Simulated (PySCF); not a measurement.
```xyz
4
charge 0, multiplicity 1
N    -0.3728   -0.5307   -0.4873
H    -0.6339   -0.0085   -1.3144
H    -1.2206   -0.9396   -0.1140
H     0.2164   -1.2956   -0.7925
```

Work out the structure from the coordinates.

It has 4 atoms: 1 nitrogen and 3 hydrogen (NH₃). This geometry has C3v symmetry. Coordination: 1 N trigonal pyramidal.

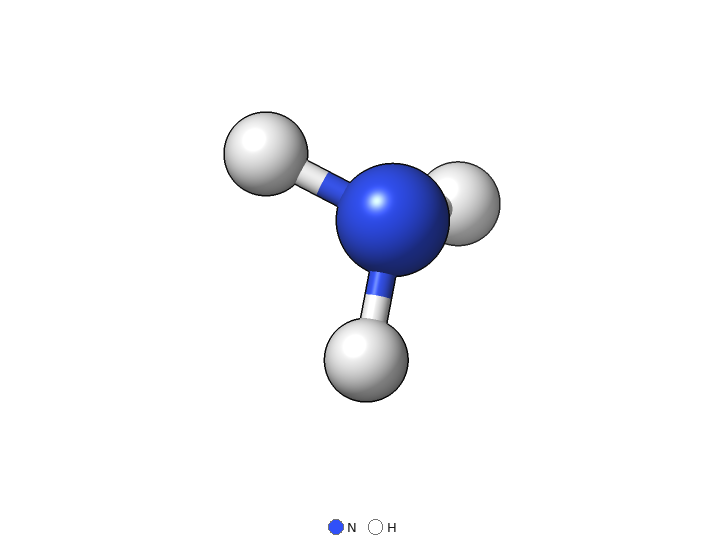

(Drawn from a calculation with PySCF.)
